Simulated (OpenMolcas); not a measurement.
Run report: CuH4S4 (charge −2), excited-state calculation (part 1 of 4)

CuH4S4, charge −2, multiplicity 2, computed with MC-PDFT (ftrevPBE)/ANO-RCC-VDZ, DKH2 (OpenMolcas 26.06).

The geometry comes from this level: GFN1-xTB.

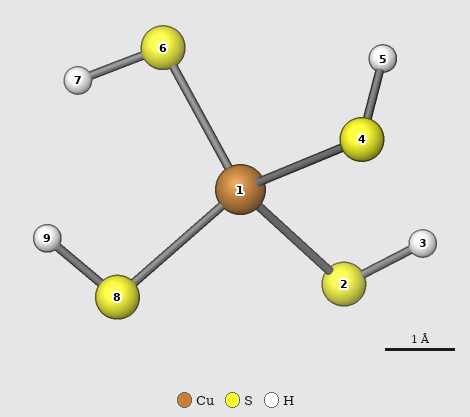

*The structure as given in the input (ball-and-stick view, seen at a tilt; atoms are numbered from 1 in the order of the input). Sticks mark near contacts.*

## The input
```
&gateway
coord
9
angstrom
Cu       0.101860      -0.113410       0.139880
S        2.497730      -0.397270       0.117360
H        2.831470       0.900420       0.203160
S        0.249810       2.112840       1.126980
H        0.149420       2.851840       0.009530
S       -1.478840       0.201570      -1.654790
H       -2.024930      -1.024960      -1.678200
S       -0.542870      -2.210210       1.118670
H       -1.783660      -2.320820       0.617410
basis=ANO-RCC-VDZ
group=NoSym
ricd
&seward
&rasscf
fileorb=$CurrDir/step2.RasOrb
spin=2
nactel=13 0 0
inactive=43
ras2=7
ciroot=5 5 1
orblisting=Nothing
orbappear=Compact
&mcpdft
ksdft=FT:revPBE
```

Machine: 1 thread of Arm Neoverse V1, 24 GiB of memory available, shared host.

Command:
```bash
export MOLCAS_MEM=1860
pymolcas step6.inp > step6.log
```

## Output
```
--- Start Module: gateway ---

                                              &GATEWAY

                       available to each process: 1.9 GB of memory, 1 thread

++    Symmetry information:
      ---------------------

                    Character Table for C1

                             E
                    a        1  x, y, xy, Rz, z, xz, Ry, yz, Rx, I
--

++    Basis set information:
      ----------------------

      Basis set label: CU.ANO-RCC...5S4P2D.

      Electronic valence basis set:
      ------------------
      Associated Effective Charge  29.000000 au
      Associated Actual Charge     29.000000 au
      Nuclear Model: Point charge

      Shell  nPrim  nBasis  Cartesian Spherical Contaminant
         s      21       5        X
         p      15       4        X
         d      10       2                 X

      Basis set label: S.ANO-RCC...4S3P.

      Electronic valence basis set:
      ------------------
      Associated Effective Charge  16.000000 au
      Associated Actual Charge     16.000000 au
      Nuclear Model: Point charge

      Shell  nPrim  nBasis  Cartesian Spherical Contaminant
         s      17       4        X
         p      12       3        X

      Basis set label: H.ANO-RCC...2S.

      Electronic valence basis set:
      ------------------
      Associated Effective Charge   1.000000 au
      Associated Actual Charge      1.000000 au
      Nuclear Model: Point charge

      Shell  nPrim  nBasis  Cartesian Spherical Contaminant
         s       8       2        X

      Basis set label: S.ANO-RCC...4S3P.

      Electronic valence basis set:
      ------------------
      Associated Effective Charge  16.000000 au
      Associated Actual Charge     16.000000 au
      Nuclear Model: Point charge

      Shell  nPrim  nBasis  Cartesian Spherical Contaminant
         s      17       4        X
         p      12       3        X

      Basis set label: H.ANO-RCC...2S.

      Electronic valence basis set:
      ------------------
      Associated Effective Charge   1.000000 au
      Associated Actual Charge      1.000000 au
      Nuclear Model: Point charge

      Shell  nPrim  nBasis  Cartesian Spherical Contaminant
         s       8       2        X

      Basis set label: S.ANO-RCC...4S3P.

      Electronic valence basis set:
      ------------------
      Associated Effective Charge  16.000000 au
      Associated Actual Charge     16.000000 au
      Nuclear Model: Point charge

      Shell  nPrim  nBasis  Cartesian Spherical Contaminant
         s      17       4        X
         p      12       3        X

      Basis set label: H.ANO-RCC...2S.

      Electronic valence basis set:
      ------------------
      Associated Effective Charge   1.000000 au
      Associated Actual Charge      1.000000 au
      Nuclear Model: Point charge

      Shell  nPrim  nBasis  Cartesian Spherical Contaminant
         s       8       2        X

      Basis set label: S.ANO-RCC...4S3P.

      Electronic valence basis set:
      ------------------
      Associated Effective Charge  16.000000 au
      Associated Actual Charge     16.000000 au
      Nuclear Model: Point charge

      Shell  nPrim  nBasis  Cartesian Spherical Contaminant
         s      17       4        X
         p      12       3        X

      Basis set label: H.ANO-RCC...2S.

      Electronic valence basis set:
      ------------------
      Associated Effective Charge   1.000000 au
      Associated Actual Charge      1.000000 au
      Nuclear Model: Point charge

      Shell  nPrim  nBasis  Cartesian Spherical Contaminant
         s       8       2        X
--

++    Molecular structure info:
      -------------------------

                    ************************************************
                    **** Cartesian Coordinates / bohr, angstrom ****
                    ************************************************

     Center  Label                x              y              z                     x              y              z
        1      CU1              0.192488      -0.214314       0.264335              0.101860      -0.113410       0.139880
        2      S2               4.720026      -0.750731       0.221778              2.497730      -0.397270       0.117360
        3      H3               5.350703       1.701547       0.383917              2.831470       0.900420       0.203160
        4      S4               0.472072       3.992689       2.129684              0.249810       2.112840       1.126980
        5      H5               0.282363       5.389197       0.018009              0.149420       2.851840       0.009530
        6      S6              -2.794603       0.380912      -3.127100             -1.478840       0.201570      -1.654790
        7      H7              -3.826563      -1.936894      -3.171338             -2.024930      -1.024960      -1.678200
        8      S8              -1.025876      -4.176692       2.113980             -0.542870      -2.210210       1.118670
        9      H9              -3.370629      -4.385714       1.166736             -1.783660      -2.320820       0.617410

                    ***************************************
                    *    InterNuclear Distances / bohr    *
                    ***************************************

               1 CU1           2 S2            3 H3            4 S4            5 H5            6 S6
    1 CU1      0.000000
    2 S2       4.559403        0.000000
    3 H3       5.503818        2.537265        0.000000
    4 S4       4.610484        6.647198        5.665516        0.000000
    5 H5       5.609642        7.578462        6.278592        2.538778        0.000000
    6 S6       4.558380        8.304531        8.967570        7.165882        6.666509        0.000000
    7 H7       5.560926        9.271699       10.492869        9.040965        8.984810        2.537543
    8 S8       4.539387        6.952195        8.843504        8.305593        9.879818        7.167221
    9 H9       5.559740        8.919907       10.664389        9.267754       10.498229        6.441239

               7 H7            8 S8            9 H9
    7 H7       0.000000
    8 S8       6.387107        0.000000
    9 H9       5.002348        2.537485        0.000000

                    *******************************************
                    *    InterNuclear Distances / angstrom    *
                    *******************************************

               1 CU1           2 S2            3 H3            4 S4            5 H5            6 S6
    1 CU1      0.000000
    2 S2       2.412732        0.000000
    3 H3       2.912495        1.342663        0.000000
    4 S4       2.439763        3.517546        2.998062        0.000000
    5 H5       2.968495        4.010349        3.322488        1.343463        0.000000
    6 S6       2.412191        4.394569        4.745434        3.792022        3.527765        0.000000
    7 H7       2.942715        4.906372        5.552587        4.784273        4.754557        1.342810
    8 S8       2.402140        3.678943        4.679781        4.395130        5.228174        3.792730
    9 H9       2.942088        4.720211        5.643351        4.904284        5.555423        3.408557

               7 H7            8 S8            9 H9
    7 H7       0.000000
    8 S8       3.379911        0.000000
    9 H9       2.647129        1.342779        0.000000
--

            Nuclear Potential Energy            686.23891249 au

--- Stop Module: gateway /rc=_RC_ALL_IS_WELL_ ---
--- Module gateway spent 2 seconds ---

--- Start Module: seward ---

                                              &SEWARD

                       available to each process: 1.9 GB of memory, 1 thread

               SEWARD will generate:
                  Multipole Moment integrals up to order  2
                  Kinetic Energy integrals
                  Nuclear Attraction integrals (point charge)
                  One-Electron Hamiltonian integrals
                  Velocity integrals
                  Relativistic Douglas-Kroll-Hess integrals:
                    - Parametrization         : EXP
                    - DKH order of Hamiltonian: 2
                    - DKH order of Properties : 0
                         - multipole moment operators
                         - electric potential operators
                         - contact operators
                  Orbital angular momentum around (  0.2791  -0.1561   0.2967 )
                  Velocity quadrupole around (  0.2791  -0.1561   0.2967 )
                  Atomic mean-field integrals
                  RI decomposed two-electron repulsion integrals stored Cholesky style
                   - acCD auxiliary basis
                   - CD Threshold:   1.00E-04

                   Integrals are discarded if absolute value <: 1.00E-14
                   Integral cutoff threshold is set to       <: 1.00E-16

            Nuclear Potential Energy            686.23891249 au

      Basis set specifications :
      Symmetry species         a
      Basis functions           87

--- Stop Module: seward /rc=_RC_ALL_IS_WELL_ ---
--- Module seward spent 2 seconds ---

--- Start Module: rasscf ---

                                              &RASSCF

                       available to each process: 1.9 GB of memory, 1 thread

      Header of the ONEINT file:
      --------------------------

      OrdInt status: non-squared

      Cartesian coordinates in angstrom:
      -----------------------------------------------------
      No.  Label        X            Y            Z
      -----------------------------------------------------
       1   CU1        0.10186000  -0.11341000   0.13988000
       2   S2         2.49773000  -0.39727000   0.11736000
       3   H3         2.83147000   0.90042000   0.20316000
       4   S4         0.24981000   2.11284000   1.12698000
       5   H5         0.14942000   2.85184000   0.00953000
       6   S6        -1.47884000   0.20157000  -1.65479000
       7   H7        -2.02493000  -1.02496000  -1.67820000
       8   S8        -0.54287000  -2.21021000   1.11867000
       9   H9        -1.78366000  -2.32082000   0.61741000
      -----------------------------------------------------
      Nuclear repulsion energy =  686.23891249

++    Wave function specifications:
      -----------------------------

      Number of closed shell electrons          86
      Number of electrons in active shells      13
      Max number of holes in RAS1 space          0
      Max nr of electrons in RAS3 space          0
      Number of inactive orbitals               43
      Number of active orbitals                  7
      Number of secondary orbitals              37
      Spin quantum number                      0.5
      State symmetry                             1
--

++    Orbital specifications:
      -----------------------

      Symmetry species                           1
                                                 a
      Frozen orbitals                            0
      Inactive orbitals                         43
      Active orbitals                            7
      RAS1 orbitals                              0
      RAS2 orbitals                              7
      RAS3 orbitals                              0
      Secondary orbitals                        37
      Deleted orbitals                           0
      Number of basis functions                 87
--

++    CI expansion specifications:
      ----------------------------

      Number of CSFs                             7
      Number of determinants                     7
      Number of root(s) required                 5
      Root chosen for geometry opt.              5
      CI roots used                              1     2     3     4     5
      weights                                0.200 0.200 0.200 0.200 0.200
      highest root included in the CI            5
      max. size of the explicit Hamiltonian      7
--

++    Optimization specifications:
      ----------------------------

      RASSCF algorithm: LK RI/DF
      Maximum number of macro iterations       200
      Maximum number of SX iterations          100
      Threshold for RASSCF energy            1.000E-08
      Threshold for max MO rotation          1.000E-01
      Threshold for max BLB element          1.000E-04
      Level shift parameter                  5.000E-01
      Make Quasi-Newton update
--

      The MO-coefficients are taken from the file:
      step2.RasOrb
      Title: RASSCF average (pseudo-natural) orbitals

      Total molecular charge   -2.00

      ************************************************************************************************************************
      *                                            Wave function control section                                             *
      ************************************************************************************************************************

                                         RASSCF iterations: Energy and convergence statistics
                                         ----------------------------------------------------

          iter iter root      energy       change     param      element    value   shift minimum  type update hh:mm:ss
 Nr of preliminary CI iterations:   1
 ###############################################################################
 ###    WARNING: Problems in orbital optimization.                           ###
 ###############################################################################
  Warning: In symmetry  1, orbital p=  44 has diagonal density matrix element D(p,p) close to two. (2 - D(p,p))=  0.000000E+00
  Warning: In symmetry  1, orbital p=  49 has diagonal density matrix element D(p,p) close to two. (2 - D(p,p))=  0.000000E+00
      Total energies have been shifted. Add                -3000.00 au
        1   1    4    0  -249.95045893    0.00E+00  -9.90E-06   43  51 1 -6.90E-06   0.80   0.00    SX    NO    0:00:00
 ###############################################################################
 ###    WARNING: Problems in orbital optimization.                           ###
 ###############################################################################
  Warning: In symmetry  1, orbital p=  44 has diagonal density matrix element D(p,p) close to two. (2 - D(p,p))=  4.067857E-13
  Warning: In symmetry  1, orbital p=  49 has diagonal density matrix element D(p,p) close to two. (2 - D(p,p))=  2.544631E-13
        2   1    3    0  -249.95045893   -4.90E-10  -2.76E-06   43  51 1 -5.83E-06   0.80   0.00    SX    NO    0:00:00
 ###############################################################################
 ###    WARNING: Problems in orbital optimization.                           ###
 ###############################################################################
  Warning: In symmetry  1, orbital p=  44 has diagonal density matrix element D(p,p) close to two. (2 - D(p,p))=  4.112266E-13
  Warning: In symmetry  1, orbital p=  49 has diagonal density matrix element D(p,p) close to two. (2 - D(p,p))=  2.149392E-13
        3   1    3    0  -249.95045894   -2.03E-10   2.10E-06   43  51 1 -4.91E-06   0.80   0.00    SX    NO    0:00:00
 ###############################################################################
 ###    WARNING: Problems in orbital optimization.                           ###
 ###############################################################################
  Warning: In symmetry  1, orbital p=  44 has diagonal density matrix element D(p,p) close to two. (2 - D(p,p))=  5.611067E-13
  Warning: In symmetry  1, orbital p=  49 has diagonal density matrix element D(p,p) close to two. (2 - D(p,p))=  2.833289E-13
        4   1    3    0  -249.95045894   -1.08E-10   1.77E-06   43  51 1 -4.13E-06   0.80   0.00    SX    NO    0:00:00
      Convergence after  4 iterations
        5   1    3    0  -249.95045894   -5.59E-11   1.77E-06   43  51 1 -3.47E-06   0.80   0.00    SX    NO    0:00:00

      ************************************************************************************************************************
                                                      Wave function printout:
                       occupation of active orbitals, and spin coupling of open shells (u,d: Spin up or down)
      ************************************************************************************************************************

      Note: transformation to natural orbitals
      has been made, which may change the order of the CSFs.

      printout of CI-coefficients larger than  0.05 for root  1
      energy=   -3249.963679
      conf/sym  1111111     Coeff  Weight
             1  222222u   0.81543 0.66492
             3  2222u22   0.44676 0.19960
             4  222u222   0.36762 0.13515

      printout of CI-coefficients larger than  0.05 for root  2
      energy=   -3249.950569
      conf/sym  1111111     Coeff  Weight
             1  222222u  -0.40732 0.16591
             3  2222u22   0.87938 0.77330
             4  222u222  -0.17112 0.02928
             5  22u2222   0.08066 0.00651
             6  2u22222  -0.15812 0.02500

      printout of CI-coefficients larger than  0.05 for root  3
      energy=   -3249.948771
      conf/sym  1111111     Coeff  Weight
             1  222222u   0.40291 0.16234
             4  222u222  -0.91316 0.83386
             5  22u2222  -0.05947 0.00354

      printout of CI-coefficients larger than  0.05 for root  4
      energy=   -3249.944931
      conf/sym  1111111     Coeff  Weight
             1  222222u   0.08255 0.00681
             3  2222u22  -0.15211 0.02314
             5  22u2222   0.71758 0.51492
             6  2u22222  -0.67443 0.45485
```

Cost: the OpenMolcas run behind this (9 atoms in its input) took 18 s on one thread of Arm Neoverse V1. The machine was shared with other jobs.
